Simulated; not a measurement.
Run report: Th$_{18}$B, molecular dynamics (part 1 of 5)

The run: molecular dynamics of Th$_{18}$B (slab, 19 atoms in the cell). Method and program: DFT PBE, scalar-relativistic, plane waves, PAW, no spin polarisation.

One setting was made poor on purpose. The input holds or restrains some coordinates. It belongs to a series of runs on one base structure; here: dynamics from the start.

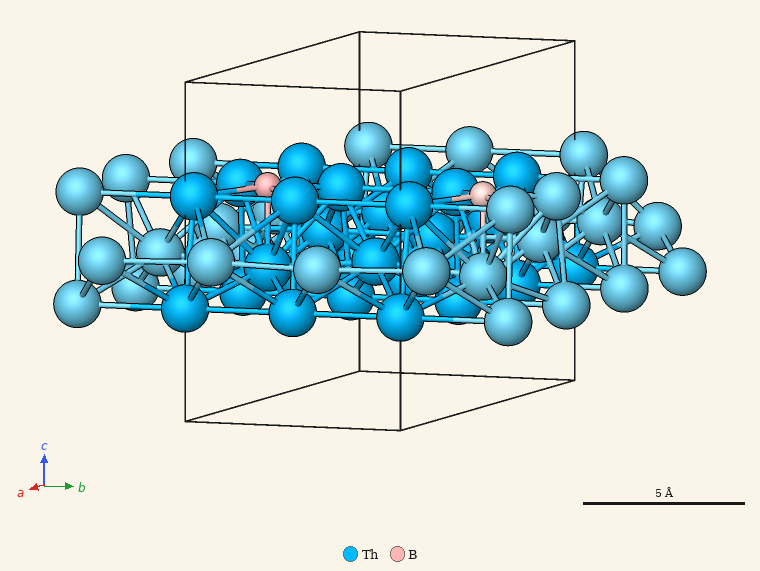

Figure 1. The structure as given in the input (ball-and-stick view of the cell of the calculation, with the vacuum cut short, seen slightly off an axis; neighbours outside the cell are drawn fainter). An atom can appear more than once, as a periodic image.

## Input
```yaml
crystal:
  lattice:
    - [15.24, 0.0, 0.0]
    - [0.0, 7.184205, 0.0]
    - [0.0, 0.0, 14.592102]
  atoms:
    - { symbol: Th, position: [0.0, 0.0, 0.0685302] }
    - { symbol: Th, position: [0.3333333, 0.0, 0.0685302] }
    - { symbol: Th, position: [0.6666667, 0.0, 0.0685302] }
    - { symbol: Th, position: [0.0, 0.5, 0.0685302] }
    - { symbol: Th, position: [0.3333333, 0.5, 0.0685302] }
    - { symbol: Th, position: [0.6666667, 0.5, 0.0685302] }
    - { symbol: Th, position: [0.15913391, 0.24920115, 0.18956689] }
    - { symbol: Th, position: [0.5077349, 0.24992871, 0.18967403] }
    - { symbol: Th, position: [0.83329787, 0.24934136, 0.14342524] }
    - { symbol: Th, position: [0.16769919, 0.74989358, 0.18426008] }
    - { symbol: Th, position: [0.49895431, 0.74936784, 0.18474833] }
    - { symbol: Th, position: [0.83336557, 0.74947187, 0.16584074] }
    - { symbol: Th, position: [-0.03404178, 0.01375288, 0.30591857] }
    - { symbol: Th, position: [0.33343504, 0.00160317, 0.30061962] }
    - { symbol: Th, position: [0.70113436, 0.0145073, 0.30608912] }
    - { symbol: Th, position: [-0.03386655, 0.4830978, 0.30560018] }
    - { symbol: Th, position: [0.3329319, 0.49744665, 0.30072937] }
    - { symbol: Th, position: [0.70111638, 0.48338506, 0.30592926] }
    - { symbol: B, position: [0.83369888, 0.24877203, 0.31813465] }
basis:
  ecutwfc: 150.0
kpoints:
  mp_grid: { grid: [1, 3, 1] }
hamiltonian:
  xc: pbe
scf:
  occupations: { method: fermi_dirac, width: 0.05 }
  lower_state_search: "off"
  max_iter: 71
md:
  timestep: 1.5
  n_steps: 200
  ensemble: nvt_nose_hoover
  temperature: 1200.0
  initial_velocities: maxwell_boltzmann
  seed: 257243
  nose_hoover: { tau: 200.0, chain_length: 5 }
  constraints: [{ sites: [0, 1, 2, 3, 4, 5] }]
```

Run on 4 threads of Intel Xeon (Granite Rapids), 16 GiB of memory available, shared host.

Command:
```bash
dft run input.yaml --threads 4 --pin off --max-ram 10240MiB --backend cpu --events-out ev --progress --plain --runs-dir out
```

## Output
```
Warning: md: disabling space-group detection — thermal motion breaks the input geometry's symmetry, so no spatial operation reduces the k-mesh or symmetrises the density; time reversal is kept, so that k and −k are solved as one point where they differ and the mesh holds both, and exact exchange and, on two spinor components, a DFT+U term hold to it where the run has them: on two components no moment then forms, and a state that bears one, which a typed moment (crystal.atoms[].spin; refused beside efield: under a hybrid functional) reaches, can lie lower, under hf by electronvolts; crystal.symmetry.detect: false (a key that needs symmetry detection or time reversal refuses this as the deck is read) with time_reversal: false beside it drops time reversal too
Warning: basis.ecutwfc = 150 eV is below the records' recommended 420 eV, and the density's cutoff is lower with it unless basis.ecutrho_ratio is high enough to keep the records' density cutoff: compare with a run at a higher cutoff
Engine: dft, x86_64-unknown-linux-gnu
Pseudopotentials: kind: paw
Pseudopotential: Th, paw, valence charge 12, recommended cutoff 420 eV (normal), Th.paw
Pseudopotential: B, paw, valence charge 3, recommended cutoff 420 eV (normal), B.paw
Functional definition: PBE
  parameter kappa = 0.804
  parameter beta = 0.06672455060314922
  exchange = pbe_x(kappa = kappa, mu = beta*pi^2/3)
  correlation = pbe_c(beta = beta)
Crystal: 19 atoms, lattice volume = 1597.650 Å³
Basis set: ecut = 150 eV, 6681 PW (Γ), exchange–correlation on 128×60×120 points (8 copies of the dense FFT grid, shifted against one another)
Bands: 132, of which v1, the nominal top of the filled ones, is band 110 counted from 1 (109 counted from 0)
Symmetry: 1 space group operations
k-points: 2 of 3 (time reversal used)
Non-local potential: Th, projectors of the file, l = 0: 3, l = 1: 2, l = 2: 2, l = 3: 3
Non-local potential: B, projectors of the file, l = 0: 2, l = 1: 2, l = 2: 1
PAW form: soft (Blöchl's): semilocal exchange-correlation on the pseudo side does not see the compensation charge
PAW one-centre angular grid: Th, 590 points (default); XC on 64 Gauss nodes
PAW one-centre angular grid: B, 110 points (default); XC on 64 Gauss nodes
Initial density: superposition of atomic densities (neutral atoms: chi_scale 0, normalization atom), corrected by the library's trained network
Initial wavefunctions: pseudopotential atomic-orbital guess
Functional: x = pbe(κ = 0.804, μ = 0.2195149727645171), c = pbe(β = 0.06672455060314922)
SCF iter   1: F=—  HF=-238251.803517 eV  |F-HF|=—  |Δ(HF+E_count)|=         —  Δρ=2.17e-2  dr2=9.07e0  ethr=1.77e-3  ⟨swp⟩=10.5  Hψ=1523  notcnv=0
preconditioner: auto → LDOS  [metal: Δε(μ)=0.039 eV  Ē_g=2.246 eV  σ=0.050 eV  W_gap=0.19  n_scr=200 (ndim 8)  ℏωp=8.0 eV  f_vac=0.454  D(μ)=20.92/eV (n_scr^D=98)  β→1.0]
SCF iter   2: F=—  HF=-238249.536108 eV  |F-HF|=—  |Δ(HF+E_count)|=    2.27e0  Δρ=4.99e-3  dr2=1.53e0  ethr=1.77e-3  ⟨swp⟩=3.5  Hψ=570  notcnv=0
SCF iter   3: F=—  HF=-238249.357641 eV  |F-HF|=—  |Δ(HF+E_count)|=   1.78e-1  Δρ=1.89e-3  dr2=2.60e-1  ethr=6.99e-4  ⟨swp⟩=3.0  Hψ=466  notcnv=0
SCF iter   4: F=—  HF=-238249.331242 eV  |F-HF|=—  |Δ(HF+E_count)|=   2.64e-2  Δρ=6.40e-4  dr2=3.34e-2  ethr=1.19e-4  ⟨swp⟩=2.0  Hψ=453  notcnv=0
SCF iter   5: F=—  HF=-238249.327655 eV  |F-HF|=—  |Δ(HF+E_count)|=   3.59e-3  Δρ=1.96e-4  dr2=1.68e-3  ethr=1.52e-5  ⟨swp⟩=2.0  Hψ=437  notcnv=0
SCF iter   6: F=—  HF=-238249.327760 eV  |F-HF|=—  |Δ(HF+E_count)|=   1.05e-4  Δρ=8.20e-5  dr2=2.89e-4  ethr=7.68e-7  ⟨swp⟩=2.0  Hψ=448  notcnv=0
SCF iter   7: F=—  HF=-238249.327802 eV  |F-HF|=—  |Δ(HF+E_count)|=   4.26e-5  Δρ=2.32e-5  dr2=2.93e-5  ethr=1.32e-7  ⟨swp⟩=2.0  Hψ=347  notcnv=0
SCF iter   8: F=—  HF=-238249.329008 eV  |F-HF|=—  |Δ(HF+E_count)|=   1.21e-3  Δρ=1.00e-5  dr2=3.40e-6  ethr=1.34e-8  ⟨swp⟩=2.0  Hψ=460  notcnv=0
SCF iter   9: F=—  HF=-238249.329110 eV  |F-HF|=—  |Δ(HF+E_count)|=   1.03e-4  Δρ=3.41e-6  dr2=5.71e-7  ethr=1.55e-9  ⟨swp⟩=3.0  Hψ=507  notcnv=0
SCF iter  10: F=—  HF=-238249.329110 eV  |F-HF|=—  |Δ(HF+E_count)|=   8.27e-8  Δρ=1.07e-6  dr2=4.86e-8  ethr=2.61e-10  ⟨swp⟩=2.0  Hψ=339  notcnv=0
SCF iter  11: F=-238249.329110 eV  HF=-238249.329110 eV  |F-HF|=1.83e-9  |Δ(HF+E_count)|=   1.32e-8  Δρ=3.82e-7  dr2=6.67e-9  ethr=8.68e-12  ⟨swp⟩=5.5  Hψ=929  notcnv=0
SCF 1 converged in 11 iterations: F = -238249.329110 eV  dr2 = 6.67e-9
  greatest PAW one-centre occupation: 1.120 electrons in one spin orbital (limit 2), on the Th atom at site 4 (counted from 0), in its partial waves of l = 0
md step     0: t =     0.00 fs  T =  1200.0 K  F+E_penalty+E_count = -238249.32911042 eV  E_kin = 2.016456 eV  conserved = -238247.31265443 eV  (11 SCF iters)
Initial density: handed on by an earlier stage of this run
Initial wavefunctions: those handed on with the density
iter 1 solved again at ethr=1.86e-6 eV; its pass at ethr=3.10e-3 eV (dr2=4.08e-3 eV) is discarded
SCF iter   1: F=—  HF=-238249.332962 eV  |F-HF|=—  |Δ(HF+E_count)|=         —  Δρ=4.42e-4  dr2=5.55e-3  ethr=1.86e-6  ⟨swp⟩=2.5  Hψ=1207  notcnv=0
preconditioner: auto → LDOS  [insulator: Δε(μ)=0.130 eV  Ē_g=2.274 eV  σ=0.050 eV  W_gap=0.55  n_scr=200 (ndim 8)  ℏωp=8.0 eV  f_vac=0.455  D(μ)=16.12/eV (n_scr^D=74)  ε∞_Penn≈13.5  β→1.0]
SCF iter   2: F=—  HF=-238249.332912 eV  |F-HF|=—  |Δ(HF+E_count)|=   5.05e-5  Δρ=2.09e-4  dr2=3.67e-3  ethr=1.86e-6  ⟨swp⟩=2.0  Hψ=453  notcnv=0
SCF iter   3: F=—  HF=-238249.332429 eV  |F-HF|=—  |Δ(HF+E_count)|=   4.82e-4  Δρ=4.31e-5  dr2=9.95e-5  ethr=1.68e-6  ⟨swp⟩=2.0  Hψ=371  notcnv=0
SCF iter   4: F=—  HF=-238249.333595 eV  |F-HF|=—  |Δ(HF+E_count)|=   1.17e-3  Δρ=1.39e-5  dr2=6.41e-6  ethr=4.54e-8  ⟨swp⟩=2.0  Hψ=454  notcnv=0
SCF iter   5: F=—  HF=-238249.333666 eV  |F-HF|=—  |Δ(HF+E_count)|=   7.08e-5  Δρ=4.64e-6  dr2=7.80e-7  ethr=2.93e-9  ⟨swp⟩=2.5  Hψ=454  notcnv=0
SCF iter   6: F=—  HF=-238249.333666 eV  |F-HF|=—  |Δ(HF+E_count)|=   2.04e-7  Δρ=1.78e-6  dr2=1.48e-7  ethr=3.56e-10  ⟨swp⟩=2.0  Hψ=409  notcnv=0
SCF iter   7: F=—  HF=-238249.333666 eV  |F-HF|=—  |Δ(HF+E_count)|=   2.01e-8  Δρ=7.13e-7  dr2=3.60e-8  ethr=6.77e-11  ⟨swp⟩=2.0  Hψ=360  notcnv=0
SCF iter   8: F=-238249.333666 eV  HF=-238249.333666 eV  |F-HF|=1.80e-9  |Δ(HF+E_count)|=   1.22e-9  Δρ=2.84e-7  dr2=4.14e-9  ethr=8.68e-12  ⟨swp⟩=4.0  Hψ=785  notcnv=0
SCF 2 converged in 8 iterations: F = -238249.333666 eV  dr2 = 4.14e-9
  greatest PAW one-centre occupation: 1.120 electrons in one spin orbital (limit 2), on the Th atom at site 1 (counted from 0), in its partial waves of l = 0
md step     1: t =     1.50 fs  T =  1202.7 K  F+E_penalty+E_count = -238249.33366631 eV  E_kin = 2.020986 eV  conserved = -238247.31268005 eV  (8 SCF iters)
[... from here on the SCF iterations and repeated set-up lines of each step are left out, up to the last step ...]
md step     2: t =     3.00 fs  T =  1203.8 K  F+E_penalty+E_count = -238249.33551796 eV  E_kin = 2.022821 eV  conserved = -238247.31269636 eV  (8 SCF iters)
md step     3: t =     4.50 fs  T =  1203.1 K  F+E_penalty+E_count = -238249.33441048 eV  E_kin = 2.021707 eV  conserved = -238247.31270173 eV  (8 SCF iters)
md step     4: t =     6.00 fs  T =  1200.7 K  F+E_penalty+E_count = -238249.33025637 eV  E_kin = 2.017557 eV  conserved = -238247.31269560 eV  (8 SCF iters)
md step     5: t =     7.50 fs  T =  1196.4 K  F+E_penalty+E_count = -238249.32314248 eV  E_kin = 2.010458 eV  conserved = -238247.31267894 eV  (5 SCF iters)
md step     6: t =     9.00 fs  T =  1190.6 K  F+E_penalty+E_count = -238249.31331738 eV  E_kin = 2.000657 eV  conserved = -238247.31265370 eV  (4 SCF iters)
md step     7: t =    10.50 fs  T =  1183.4 K  F+E_penalty+E_count = -238249.30116089 eV  E_kin = 1.988532 eV  conserved = -238247.31262254 eV  (4 SCF iters)
md step     8: t =    12.00 fs  T =  1175.1 K  F+E_penalty+E_count = -238249.28713907 eV  E_kin = 1.974548 eV  conserved = -238247.31258917 eV  (3 SCF iters)
md step     9: t =    13.50 fs  T =  1165.9 K  F+E_penalty+E_count = -238249.27175104 eV  E_kin = 1.959200 eV  conserved = -238247.31255720 eV  (3 SCF iters)
md step    10: t =    15.00 fs  T =  1156.3 K  F+E_penalty+E_count = -238249.25547408 eV  E_kin = 1.942965 eV  conserved = -238247.31252955 eV  (7 SCF iters)
md step    11: t =    16.50 fs  T =  1146.3 K  F+E_penalty+E_count = -238249.23871430 eV  E_kin = 1.926248 eV  conserved = -238247.31250902 eV  (3 SCF iters)
md step    12: t =    18.00 fs  T =  1136.3 K  F+E_penalty+E_count = -238249.22176840 eV  E_kin = 1.909346 eV  conserved = -238247.31249711 eV  (3 SCF iters)
md step    13: t =    19.50 fs  T =  1126.2 K  F+E_penalty+E_count = -238249.20480118 eV  E_kin = 1.892425 eV  conserved = -238247.31249411 eV  (3 SCF iters)
md step    14: t =    21.00 fs  T =  1116.1 K  F+E_penalty+E_count = -238249.18783970 eV  E_kin = 1.875514 eV  conserved = -238247.31249949 eV  (3 SCF iters)
md step    15: t =    22.50 fs  T =  1106.0 K  F+E_penalty+E_count = -238249.17078432 eV  E_kin = 1.858516 eV  conserved = -238247.31251151 eV  (3 SCF iters)
md step    16: t =    24.00 fs  T =  1095.7 K  F+E_penalty+E_count = -238249.15343352 eV  E_kin = 1.841234 eV  conserved = -238247.31252822 eV  (2 SCF iters)
md step    17: t =    25.50 fs  T =  1085.1 K  F+E_penalty+E_count = -238249.13551853 eV  E_kin = 1.823404 eV  conserved = -238247.31254685 eV  (3 SCF iters)
md step    18: t =    27.00 fs  T =  1074.0 K  F+E_penalty+E_count = -238249.11674305 eV  E_kin = 1.804732 eV  conserved = -238247.31256463 eV  (3 SCF iters)
md step    19: t =    28.50 fs  T =  1062.2 K  F+E_penalty+E_count = -238249.09682414 eV  E_kin = 1.784940 eV  conserved = -238247.31257908 eV  (2 SCF iters)
md step    20: t =    30.00 fs  T =  1049.6 K  F+E_penalty+E_count = -238249.07553020 eV  E_kin = 1.763800 eV  conserved = -238247.31258826 eV  (7 SCF iters)
md step    21: t =    31.50 fs  T =  1036.2 K  F+E_penalty+E_count = -238249.05271297 eV  E_kin = 1.741165 eV  conserved = -238247.31259132 eV  (3 SCF iters)
md step    22: t =    33.00 fs  T =  1021.8 K  F+E_penalty+E_count = -238249.02833253 eV  E_kin = 1.716999 eV  conserved = -238247.31258693 eV  (3 SCF iters)
md step    23: t =    34.50 fs  T =  1006.6 K  F+E_penalty+E_count = -238249.00247309 eV  E_kin = 1.691388 eV  conserved = -238247.31257429 eV  (3 SCF iters)
md step    24: t =    36.00 fs  T =   990.6 K  F+E_penalty+E_count = -238248.97534887 eV  E_kin = 1.664548 eV  conserved = -238247.31255383 eV  (3 SCF iters)
md step    25: t =    37.50 fs  T =   974.1 K  F+E_penalty+E_count = -238248.94729922 eV  E_kin = 1.636817 eV  conserved = -238247.31252644 eV  (3 SCF iters)
md step    26: t =    39.00 fs  T =   957.3 K  F+E_penalty+E_count = -238248.91877218 eV  E_kin = 1.608644 eV  conserved = -238247.31249380 eV  (3 SCF iters)
md step    27: t =    40.50 fs  T =   940.6 K  F+E_penalty+E_count = -238248.89029607 eV  E_kin = 1.580556 eV  conserved = -238247.31245834 eV  (2 SCF iters)
md step    28: t =    42.00 fs  T =   924.3 K  F+E_penalty+E_count = -238248.86244002 eV  E_kin = 1.553120 eV  conserved = -238247.31242313 eV  (3 SCF iters)
md step    29: t =    43.50 fs  T =   908.7 K  F+E_penalty+E_count = -238248.83576596 eV  E_kin = 1.526897 eV  conserved = -238247.31239150 eV  (3 SCF iters)
md step    30: t =    45.00 fs  T =   894.1 K  F+E_penalty+E_count = -238248.81077523 eV  E_kin = 1.502385 eV  conserved = -238247.31236686 eV  (7 SCF iters)
md step    31: t =    46.50 fs  T =   880.7 K  F+E_penalty+E_count = -238248.78785575 eV  E_kin = 1.479970 eV  conserved = -238247.31235237 eV  (3 SCF iters)
md step    32: t =    48.00 fs  T =   868.8 K  F+E_penalty+E_count = -238248.76723541 eV  E_kin = 1.459881 eV  conserved = -238247.31234997 eV  (3 SCF iters)
md step    33: t =    49.50 fs  T =   858.2 K  F+E_penalty+E_count = -238248.74894831 eV  E_kin = 1.442151 eV  conserved = -238247.31236080 eV  (3 SCF iters)
md step    34: t =    51.00 fs  T =   849.0 K  F+E_penalty+E_count = -238248.73281920 eV  E_kin = 1.426606 eV  conserved = -238247.31238467 eV  (3 SCF iters)
md step    35: t =    52.50 fs  T =   840.8 K  F+E_penalty+E_count = -238248.71846969 eV  E_kin = 1.412872 eV  conserved = -238247.31241976 eV  (2 SCF iters)
md step    36: t =    54.00 fs  T =   833.4 K  F+E_penalty+E_count = -238248.70534676 eV  E_kin = 1.400398 eV  conserved = -238247.31246285 eV  (3 SCF iters)
md step    37: t =    55.50 fs  T =   826.3 K  F+E_penalty+E_count = -238248.69277185 eV  E_kin = 1.388512 eV  conserved = -238247.31250987 eV  (3 SCF iters)
md step    38: t =    57.00 fs  T =   819.1 K  F+E_penalty+E_count = -238248.68000521 eV  E_kin = 1.376479 eV  conserved = -238247.31255632 eV  (2 SCF iters)
md step    39: t =    58.50 fs  T =   811.5 K  F+E_penalty+E_count = -238248.66631887 eV  E_kin = 1.363575 eV  conserved = -238247.31259740 eV  (2 SCF iters)
md step    40: t =    60.00 fs  T =   802.9 K  F+E_penalty+E_count = -238248.65106967 eV  E_kin = 1.349161 eV  conserved = -238247.31262922 eV  (7 SCF iters)
md step    41: t =    61.50 fs  T =   793.1 K  F+E_penalty+E_count = -238248.63376429 eV  E_kin = 1.332744 eV  conserved = -238247.31264895 eV  (3 SCF iters)
md step    42: t =    63.00 fs  T =   782.0 K  F+E_penalty+E_count = -238248.61410884 eV  E_kin = 1.314033 eV  conserved = -238247.31265415 eV  (3 SCF iters)
md step    43: t =    64.50 fs  T =   769.4 K  F+E_penalty+E_count = -238248.59203754 eV  E_kin = 1.292960 eV  conserved = -238247.31264442 eV  (3 SCF iters)
md step    44: t =    66.00 fs  T =   755.6 K  F+E_penalty+E_count = -238248.56771799 eV  E_kin = 1.269689 eV  conserved = -238247.31262135 eV  (3 SCF iters)
md step    45: t =    67.50 fs  T =   740.7 K  F+E_penalty+E_count = -238248.54153356 eV  E_kin = 1.244601 eV  conserved = -238247.31258694 eV  (3 SCF iters)
md step    46: t =    69.00 fs  T =   725.0 K  F+E_penalty+E_count = -238248.51404500 eV  E_kin = 1.218250 eV  conserved = -238247.31254458 eV  (2 SCF iters)
md step    47: t =    70.50 fs  T =   709.0 K  F+E_penalty+E_count = -238248.48593632 eV  E_kin = 1.191316 eV  conserved = -238247.31249861 eV  (3 SCF iters)
md step    48: t =    72.00 fs  T =   693.0 K  F+E_penalty+E_count = -238248.45795074 eV  E_kin = 1.164536 eV  conserved = -238247.31245312 eV  (3 SCF iters)
md step    49: t =    73.50 fs  T =   677.6 K  F+E_penalty+E_count = -238248.43082292 eV  E_kin = 1.138642 eV  conserved = -238247.31241216 eV  (2 SCF iters)
md step    50: t =    75.00 fs  T =   663.1 K  F+E_penalty+E_count = -238248.40521432 eV  E_kin = 1.114291 eV  conserved = -238247.31237926 eV  (7 SCF iters)
md step    51: t =    76.50 fs  T =   649.9 K  F+E_penalty+E_count = -238248.38165817 eV  E_kin = 1.092015 eV  conserved = -238247.31235704 eV  (3 SCF iters)
md step    52: t =    78.00 fs  T =   638.1 K  F+E_penalty+E_count = -238248.36051868 eV  E_kin = 1.072180 eV  conserved = -238247.31234680 eV  (3 SCF iters)
md step    53: t =    79.50 fs  T =   627.8 K  F+E_penalty+E_count = -238248.34196799 eV  E_kin = 1.054959 eV  conserved = -238247.31234866 eV  (3 SCF iters)
md step    54: t =    81.00 fs  T =   619.1 K  F+E_penalty+E_count = -238248.32598262 eV  E_kin = 1.040333 eV  conserved = -238247.31236167 eV  (3 SCF iters)
md step    55: t =    82.50 fs  T =   611.8 K  F+E_penalty+E_count = -238248.31235787 eV  E_kin = 1.028101 eV  conserved = -238247.31238385 eV  (3 SCF iters)
md step    56: t =    84.00 fs  T =   605.8 K  F+E_penalty+E_count = -238248.30073837 eV  E_kin = 1.017913 eV  conserved = -238247.31241275 eV  (2 SCF iters)
md step    57: t =    85.50 fs  T =   600.6 K  F+E_penalty+E_count = -238248.29066095 eV  E_kin = 1.009311 eV  conserved = -238247.31244506 eV  (3 SCF iters)
md step    58: t =    87.00 fs  T =   596.2 K  F+E_penalty+E_count = -238248.28160532 eV  E_kin = 1.001781 eV  conserved = -238247.31247729 eV  (3 SCF iters)
md step    59: t =    88.50 fs  T =   592.0 K  F+E_penalty+E_count = -238248.27304706 eV  E_kin = 0.994802 eV  conserved = -238247.31250603 eV  (2 SCF iters)
md step    60: t =    90.00 fs  T =   587.9 K  F+E_penalty+E_count = -238248.26450882 eV  E_kin = 0.987899 eV  conserved = -238247.31252892 eV  (7 SCF iters)
md step    61: t =    91.50 fs  T =   583.6 K  F+E_penalty+E_count = -238248.25560427 eV  E_kin = 0.980688 eV  conserved = -238247.31254429 eV  (3 SCF iters)
```

Time and hardware: the PBE dynamics run behind this (19 atoms in its input) took 3.3 min on 4 threads of Intel Xeon 6975P-C (Granite Rapids). The machine was shared, and the program was a development build.
